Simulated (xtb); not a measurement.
## Run report: C3H4P (charge −1), geometry relaxation (part 1 of 3)

System: C3H4P, charge −1.
Method: GFN2-xTB (xtb 6.7.1).

The geometry comes from this level: GFN2-xTB.

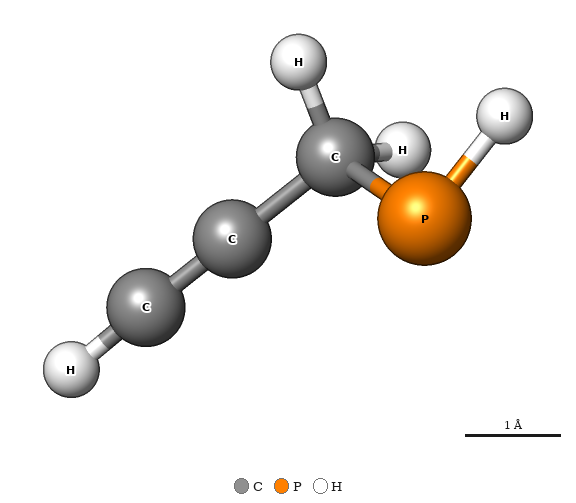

**Figure 1.** The structure as given in the input (ball-and-stick view, seen at a tilt). Bond lengths as drawn: C–C 1.20 to 1.43 Å, C–H 1.05 to 1.10 Å, C–P 1.90 Å and H–P 1.37 Å.

## Input file (struc.xyz)
```
8

C     -0.839390     1.585470    -1.110140
C     -0.247300     0.774290    -0.453840
C      0.451760    -0.198890     0.333220
P     -0.498220    -1.844270     0.449050
H     -1.377700     2.272680    -1.693820
H      0.596420     0.186480     1.350310
H      1.432520    -0.398170    -0.116600
H      0.481920    -2.377590     1.241820
```

Run on 1 thread of Intel Xeon @ 2.50GHz (Skylake/Cascade Lake), 16 GiB of memory available, shared host.

Run as:
```bash
xtb struc.xyz --ohess vtight -c -1 -u 0 > struc.out
```

## Log
```
* xtb version 6.7.1
   ID    Z sym.   atoms
    1    6 C      1-3
    2   15 P      4
    3    1 H      5-8

           -------------------------------------------------
          |                Calculation Setup                |
           -------------------------------------------------

          program call               : xtb struc.xyz --ohess vtight -c -1 -u 0
          coordinate file            : struc.xyz
          omp threads                :                     1

           -------------------------------------------------
          |                 G F N 2 - x T B                 |
           -------------------------------------------------

      * Hamiltonian:
        H0-scaling (s, p, d)           1.850000    2.230000    2.230000
        zeta-weighting                 0.500000
      * Dispersion:
        s8                             2.700000
        a1                             0.520000
        a2                             5.000000
        s9                             5.000000
      * Repulsion:
        kExp                           1.500000    1.000000
        rExp                           1.000000
      * Coulomb:
        alpha                          2.000000
        third order                    shell-resolved
        anisotropic                    true
        a3                             3.000000
        a5                             4.000000
        cn-shift                       1.200000
        cn-exp                         4.000000
        max-rad                        5.000000

          ...................................................
          :                      SETUP                      :
          :.................................................:
          :  # basis functions                  26          :
          :  # atomic orbitals                  25          :
          :  # shells                           13          :
          :  # electrons                        22          :
          :  max. iterations                   250          :
          :  Hamiltonian                  GFN2-xTB          :
          :  restarted?                      false          :
          :  GBSA solvation                  false          :
          :  PC potential                    false          :
          :  electronic temp.          300.0000000     K    :
          :  accuracy                    1.0000000          :
          :  -> integral cutoff          0.2500000E+02      :
          :  -> integral neglect         0.1000000E-07      :
          :  -> SCF convergence          0.1000000E-05 Eh   :
          :  -> wf. convergence          0.1000000E-03 e    :
          :  Broyden damping             0.4000000          :
          :  net charge                         -1          :
          :  unpaired electrons                  0          :
          ...................................................

 iter      E             dE          RMSdq      gap      omega  full diag
   1    -11.1836200 -0.111836E+02  0.734E+00    3.25       0.0  T
   2    -11.2651579 -0.815379E-01  0.501E+00    3.58       1.0  T
   3    -11.2695888 -0.443083E-02  0.316E+00    3.30       1.0  T
   4    -11.2298316  0.397572E-01  0.274E+00    3.03       1.0  T
   5    -11.2757031 -0.458715E-01  0.546E-01    2.87       1.0  T
   6    -11.2760815 -0.378430E-03  0.101E-01    2.91       1.0  T
   7    -11.2760872 -0.566495E-05  0.258E-02    2.92       1.4  T
   8    -11.2760873 -0.148370E-06  0.677E-03    2.92       5.2  T
   9    -11.2760873 -0.810540E-08  0.261E-03    2.92      13.5  T
  10    -11.2760873 -0.229859E-08  0.614E-04    2.92      57.6  T
  11    -11.2760873 -0.236444E-09  0.246E-04    2.92     143.8  T

   *** convergence criteria satisfied after 11 iterations ***

         #    Occupation            Energy/Eh            Energy/eV
      -------------------------------------------------------------
         1        2.0000           -0.4508616             -12.2686
       ...           ...                  ...                  ...
         5        2.0000           -0.3223519              -8.7716
         6        2.0000           -0.3133169              -8.5258
         7        2.0000           -0.2718053              -7.3962
         8        2.0000           -0.2468178              -6.7163
         9        2.0000           -0.2272856              -6.1848
        10        2.0000           -0.1985620              -5.4031
        11        2.0000           -0.1108460              -3.0163 (HOMO)
        12                         -0.0034407              -0.0936 (LUMO)
        13                          0.0073894               0.2011
        14                          0.0294590               0.8016
        15                          0.1058227               2.8796
        16                          0.1846163               5.0237
       ...                                ...                  ...
        25                          1.5909792              43.2927
      -------------------------------------------------------------
                  HL-Gap            0.1074053 Eh            2.9226 eV
             Fermi-level           -0.0571433 Eh           -1.5549 eV

 SCC (total)                   0 d,  0 h,  0 min,  0.005 sec
 SCC setup                      ...        0 min,  0.000 sec (  1.452%)
 Dispersion                     ...        0 min,  0.000 sec (  0.610%)
 classical contributions        ...        0 min,  0.000 sec (  0.245%)
 integral evaluation            ...        0 min,  0.001 sec ( 13.974%)
 iterations                     ...        0 min,  0.003 sec ( 52.470%)
 molecular gradient             ...        0 min,  0.001 sec ( 28.891%)
 printout                       ...        0 min,  0.000 sec (  2.161%)

         :::::::::::::::::::::::::::::::::::::::::::::::::::::
         ::                     SUMMARY                     ::
         :::::::::::::::::::::::::::::::::::::::::::::::::::::
         :: total energy             -11.066741518393 Eh    ::
         :: gradient norm              0.000578335677 Eh/a0 ::
         :: HOMO-LUMO gap              2.922647693943 eV    ::
         ::.................................................::
         :: SCC energy               -11.276087534461 Eh    ::
         :: -> isotropic ES            0.118566579441 Eh    ::
         :: -> anisotropic ES          0.007648864175 Eh    ::
         :: -> anisotropic XC          0.011407838773 Eh    ::
         :: -> dispersion             -0.004793947652 Eh    ::
         :: repulsion energy           0.209346016069 Eh    ::
         :: add. restraining           0.000000000000 Eh    ::
         :: total charge              -1.000000000000 e     ::
         :::::::::::::::::::::::::::::::::::::::::::::::::::::

      -----------------------------------------------------------
     |                   =====================                   |
     |                        A N C O P T                        |
     |                   =====================                   |
     |               Approximate Normal Coordinate               |
     |                Rational Function Optimizer                |
      -----------------------------------------------------------
      -----------------------------------------------------------
     |                   =====================                   |
     |                        A N C O P T                        |
     |                   =====================                   |
     |               Approximate Normal Coordinate               |
     |                Rational Function Optimizer                |
      -----------------------------------------------------------

          ...................................................
          :                      SETUP                      :
          :.................................................:
          :   optimization level         verytight          :
          :   max. optcycles                   200          :
          :   ANC micro-cycles                  20          :
          :   degrees of freedom                18          :
          :.................................................:
          :   RF solver                   davidson          :
          :   write xtbopt.log                true          :
          :   linear?                        false          :
          :   energy convergence         0.1000000E-06 Eh   :
          :   grad. convergence          0.2000000E-03 Eh/α :
          :   maxmium RF displ.          1.0000000          :
          :   Hlow (freq-cutoff)         0.1000000E-01      :
          :   Hmax (freq-cutoff)         5.0000000          :
          :   S6 in model hess.         20.0000000          :
          ...................................................

generating ANC from exact Hessian ...
Using Lindh-Hessian (1995)
 Shifting diagonal of input Hessian by    9.2286722798999785E-003
 Lowest  eigenvalues of input Hessian
    0.000000    0.000000    0.000000    0.000000    0.000000    0.000000
    0.010000    0.011302    0.014462    0.022331    0.030887    0.049924
    0.077276    0.107054    0.113493    0.235571    0.282738    0.572640
 Highest eigenvalues
    0.658292    0.733155    0.919150    1.071964    1.143169    2.550811

........................................................................
.............................. CYCLE    1 ..............................
........................................................................

 iter      E             dE          RMSdq      gap      omega  full diag
   1    -11.2760873 -0.112761E+02  0.639E-05    2.92       0.0  T
   2    -11.2760873 -0.151168E-11  0.461E-05    2.92     766.4  T
   3    -11.2760873  0.350120E-11  0.355E-05    2.92     994.8  T
     SCC iter.                  ...        0 min,  0.001 sec
     gradient                   ...        0 min,  0.001 sec
 * total energy  :   -11.0667415 Eh     change       -0.3262990E-10 Eh
   gradient norm :     0.0005762 Eh/α   predicted     0.0000000E+00 (-100.00%)
   displ. norm   :     0.0131401 α      lambda       -0.1493487E-05
   maximum displ.:     0.0113940 α      in ANC's #2, #1, #3, ...

........................................................................
.............................. CYCLE    2 ..............................
........................................................................

 iter      E             dE          RMSdq      gap      omega  full diag
   1    -11.2759677 -0.112760E+02  0.414E-02    2.92       0.0  T
   2    -11.2759677  0.146967E-07  0.245E-02    2.92       1.4  T
   3    -11.2759662  0.149966E-05  0.139E-02    2.92       2.5  T
   4    -11.2759678 -0.160750E-05  0.104E-03    2.92      34.0  T
   5    -11.2759678 -0.218489E-08  0.371E-04    2.92      95.3  T
   6    -11.2759678 -0.425473E-10  0.181E-04    2.92     195.7  T
     SCC iter.                  ...        0 min,  0.001 sec
     gradient                   ...        0 min,  0.001 sec
 * total energy  :   -11.0667420 Eh     change       -0.5146848E-06 Eh
   gradient norm :     0.0005063 Eh/α   predicted    -0.7460053E-06 (  44.94%)
   displ. norm   :     0.0073897 α      lambda       -0.1257525E-05
   maximum displ.:     0.0051096 α      in ANC's #3, #5, #4, ...

........................................................................
.............................. CYCLE    3 ..............................
........................................................................

 iter      E             dE          RMSdq      gap      omega  full diag
   1    -11.2759642 -0.112760E+02  0.168E-02    2.93       0.0  T
   2    -11.2759642 -0.880935E-08  0.985E-03    2.92       3.6  T
   3    -11.2759639  0.287239E-06  0.629E-03    2.92       5.6  T
   4    -11.2759642 -0.311510E-06  0.893E-04    2.92      39.6  T
   5    -11.2759642 -0.368983E-08  0.105E-04    2.92     337.3  T
     SCC iter.                  ...        0 min,  0.001 sec
     gradient                   ...        0 min,  0.001 sec
 * total energy  :   -11.0667432 Eh     change       -0.1170616E-05 Eh
   gradient norm :     0.0004599 Eh/α   predicted    -0.6293748E-06 ( -46.24%)
   displ. norm   :     0.0073116 α      lambda       -0.6691293E-06
   maximum displ.:     0.0042109 α      in ANC's #1, #4, #3, ...

........................................................................
.............................. CYCLE    4 ..............................
........................................................................
```

Run time: the xtb run behind this (8 atoms in its input) took 0.25 s on one thread of Intel Xeon Platinum 8259CL (Skylake/Cascade Lake). The machine was shared with other jobs.
